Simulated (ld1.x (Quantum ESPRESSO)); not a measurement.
**An RRKJ potential for thallium, from input to tests**

Do these settings give a usable potential? It is generated, then checked for transferability, scattering, ghosts and hardness.

Program: ld1.x (Quantum ESPRESSO) 7.5. Reference atom: LDA (PW92), scalar-relativistic, spherical and spin-unpolarised. All values are calculated.

## (1) The design

The settings as typed:

```json
{
  "element": "thallium (Tl, Z = 81)",
  "type": "norm-conserving RRKJ (Kleinman–Bylander form)",
  "frozen core": "[Kr] 4d10 4f14",
  "valence charge": "21",
  "reference configuration": "5s2 5p6 5d10 6s2 6p1",
  "partial waves": "5p (bound): rc 1.60 bohr; 5d (bound): rc 1.35 bohr; 5s (bound): rc 1.35 bohr",
  "occupied shells without a wave": "6p, 6s",
  "local potential": "the s channel",
  "core correction": "not asked for"
}
```

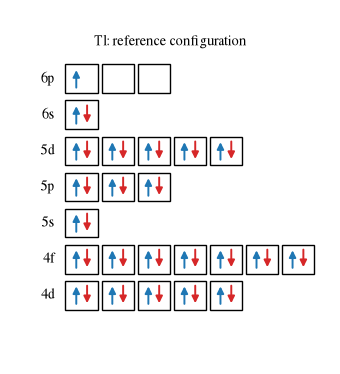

The outer shells as boxes. The arrows follow Hund's rule for the drawing; the calculation itself is spin-unpolarised.

The nodes and maxima of the atom's own shells, from an earlier all-electron run, set the scale for the radii.

All-electron outer shells of the reference configuration (LDA (PW92), scalar-relativistic, ld1.x):

| shell | level (eV) | outermost node (bohr) | outermost maximum (bohr) |
| --- | --- | --- | --- |
| 4d | -374.90 | 0.19 | 0.39 |
| 5s | -131.30 | 0.46 | 0.80 |
| 4f | -114.40 | – | 0.36 |
| 5p | -76.26 | 0.50 | 0.90 |
| 5d | -15.62 | 0.53 | 1.11 |
| 6s | -9.83 | 1.04 | 2.08 |
| 6p | -2.58 | 1.23 | 2.91 |

## (2) Generation

File Tl.in:

```
 &input
   title='Tl', zed=81., rel=1, dft='PW', iswitch=3,
   config='[Xe] 4f14 5d10 6s2 6p1',
   nld=3, rlderiv=1.75, eminld=-12.0, emaxld=5.0, deld=0.04
 /
 &inputp
   pseudotype=2, tm=.false., lloc=0,
   nlcc=.false.,
   file_pseudopw='Tl.UPF', file_wfcaegen='ae.wfc', file_wfcncgen='nc.wfc', file_beta='beta', file_chi='chi'
 /
3
5P  2  1   6.00   0.00  1.60  1.60  0.0
5D  3  2  10.00   0.00  1.35  1.35  0.0
5S  1  0   2.00   0.00  1.35  1.35  0.0
 &test
   configts(1)='5s2 5p6 5d10 6s2 6p1'
 /
```

Command:

```
ld1.x < Tl.in > Tl.out
```

Output in Tl.out (without the banner and most projector matrices):

```text
     Program LD1 v.7.5
     --------------------------- All-electron run ----------------------------

     Tl
     scalar relativistic calculation

     atomic number is 81.00
     dft =PW   lsd =0 sic =0 latt =0  beta=0.20 tr2=1.0E-14
     Exchange-correlation= PW
                           (   1   4   0   0   0   0   0)
     mesh =1281 r(mesh) = 100.03807 a.u. xmin = -7.00 dx = 0.01250
     1 Ry =  13.60569312 eV, c = 137.03599908

     n l     nl                  e(Ry)          e(Ha)          e(eV)
     1 0     1S 1( 2.00)     -6289.3469     -3144.6735    -85570.9239
     2 0     2S 1( 2.00)     -1119.8984      -559.9492    -15236.9946
     2 1     2P 1( 6.00)      -963.4360      -481.7180    -13108.2146
     3 0     3S 1( 2.00)      -267.2837      -133.6419     -3636.5802
     3 1     3P 1( 6.00)      -222.2664      -111.1332     -3024.0884
     4 0     4S 1( 2.00)       -59.6008       -29.8004      -810.9098
     4 1     4P 1( 6.00)       -44.8430       -22.4215      -610.1203
     3 2     3D 1(10.00)      -175.5915       -87.7957     -2389.0435
     5 0     5S 1( 2.00)        -9.6505        -4.8252      -131.3011
     5 1     5P 1( 6.00)        -5.6051        -2.8025       -76.2608
     4 2     4D 1(10.00)       -27.5543       -13.7772      -374.8960
     4 3     4F 1(14.00)        -8.4086        -4.2043      -114.4047
     5 2     5D 1(10.00)        -1.1483        -0.5742       -15.6236
     6 0     6S 1( 2.00)        -0.7225        -0.3612        -9.8296
     6 1     6P 1( 1.00)        -0.1893        -0.0947        -2.5758

     final scf error:  7.1E-16 reached in  26 iterations

     Etot =  -40469.940093 Ry,  -20234.970047 Ha, -550621.585612 eV

     Ekin =   45586.901633 Ry,   22793.450817 Ha,  620241.394050 eV
     Encl = -100962.006977 Ry,  -50481.003488 Ha,-1373658.084010 eV
     Eh   =   15639.919253 Ry,    7819.959626 Ha,  212791.941820 eV
     Exc  =    -734.754002 Ry,    -367.377001 Ha,   -9996.837471 eV

     normalization and overlap integrals

     s(1S/1S) =  1.000000  <r> =   0.0163  <r2> =    0.0004  r(max) =   0.0100
     s(2S/2S) =  1.000000  <r> =   0.0688  <r2> =    0.0056  r(max) =   0.0582
     s(2P/2P) =  1.000000  <r> =   0.0624  <r2> =    0.0048  r(max) =   0.0482
     s(3S/3S) =  1.000000  <r> =   0.1777  <r2> =    0.0361  r(max) =   0.1642
     s(3P/3P) =  1.000000  <r> =   0.1794  <r2> =    0.0373  r(max) =   0.1642
     s(4S/4S) =  1.000000  <r> =   0.3919  <r2> =    0.1733  r(max) =   0.3699
     s(4P/4P) =  1.000000  <r> =   0.4179  <r2> =    0.1985  r(max) =   0.3889
     s(3D/3D) =  1.000000  <r> =   0.1625  <r2> =    0.0309  r(max) =   0.1327
     s(5S/5S) =  1.000000  <r> =   0.8759  <r2> =    0.8603  r(max) =   0.8030
     s(5P/5P) =  1.000000  <r> =   1.0067  <r2> =    1.1452  r(max) =   0.8986
     s(4D/4D) =  1.000000  <r> =   0.4400  <r2> =    0.2236  r(max) =   0.3938
     s(4F/4F) =  1.000000  <r> =   0.4677  <r2> =    0.2630  r(max) =   0.3563
     s(5D/5D) =  1.000000  <r> =   1.3923  <r2> =    2.2841  r(max) =   1.1113
     s(6S/6S) =  1.000000  <r> =   2.4713  <r2> =    6.9762  r(max) =   2.0762
     s(6P/6P) =  1.000000  <r> =   3.7735  <r2> =   16.8132  r(max) =   2.9097

     ------------------------ End of All-electron run ------------------------

     --------------------- Generating NC pseudopotential ---------------------

      Generating local pot.: lloc=0, matching radius rcloc =   1.3500

      Wfc   5P  rcut= 1.617  Estimated cut-off energy=       71.00 Ry
      This function has    0 nodes for 0 < r <    1.617

      Wfc   5D  rcut= 1.357  Estimated cut-off energy=      126.25 Ry
      This function has    0 nodes for 0 < r <    1.357

     ------------------- End of pseudopotential generation -------------------

     [... the all-electron block is printed once more ...]


     Computing logarithmic derivative in   1.75386
     Message from routine compute phi:
     negative determinant

      ld=  -1.184677 f2ae -4.821803 faenor  0.639237

       Warning: n=2, l=1 expected 0 nodes, found 1
       Setting wfc to zero for this iteration
       (This warning will only be printed once per wavefunction)

       Warning: n=2, l=0 expected 1 nodes, found 2
       Setting wfc to zero for this iteration
       (This warning will only be printed once per wavefunction)

     Computing logarithmic derivative in   1.75386
     Computing the partial wave expansion
       no projector for channel:   0
     R is outside the sphere for l=    1 j= 0.00
     R is outside the sphere for l=    2 j= 0.00

     ---------------------- Testing the pseudopotential ----------------------

     Tl
     scalar relativistic calculation

     atomic number is 81.00   valence charge is 21.00
     dft =PW   lsd =0 sic =0 latt =0  beta=0.20 tr2=1.0E-14
     mesh =1281 r(mesh) = 100.03807 xmin = -7.00 dx = 0.01250

     n l     nl             e AE (Ry)        e PS (Ry)    De AE-PS (Ry)
     1 0     5S   1( 2.00)       -9.65046       -9.65715        0.00669  !
     2 1     5P   1( 6.00)       -5.60507       -5.61110        0.00603  !
     3 2     5D   1(10.00)       -1.14831       -1.15276        0.00445
     2 0     6S   1( 2.00)       -0.72246       -0.96705        0.24458  !
     3 1     6P   1( 1.00)       -0.18932       -0.20091        0.01159  !

     eps = 8.4E-15  iter = 17

     Etot =  -40469.940093 Ry,  -20234.970047 Ha, -550621.585612 eV
     Etotps =  -354.016609 Ry,    -177.008305 Ha,   -4816.641344 eV

     Ekin =     107.505664 Ry,      53.752832 Ha,    1462.689076 eV
     Encl =    -736.724753 Ry,    -368.362377 Ha,  -10023.650906 eV
     Ehrt =     296.637027 Ry,     148.318514 Ha,    4035.952362 eV
     Ecxc =     -29.535247 Ry,     -14.767623 Ha,    -401.847507 eV
     Epseu=       8.100699 Ry,       4.050350 Ha,     110.215631 eV

     ---------------------- End of pseudopotential test ----------------------
```

It took 2.6 s on 1 thread of Neoverse-V1, shared host. (Generation and the later configuration tests together.)

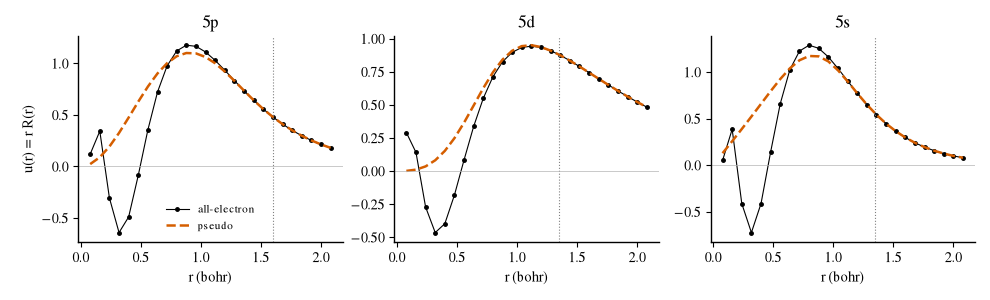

All-electron and pseudo partial waves (5p, 5d, 5s), with the matching radii dotted. The curves join 26 sampled radii, too few to resolve the innermost nodes.

[end of part 1 of 2]
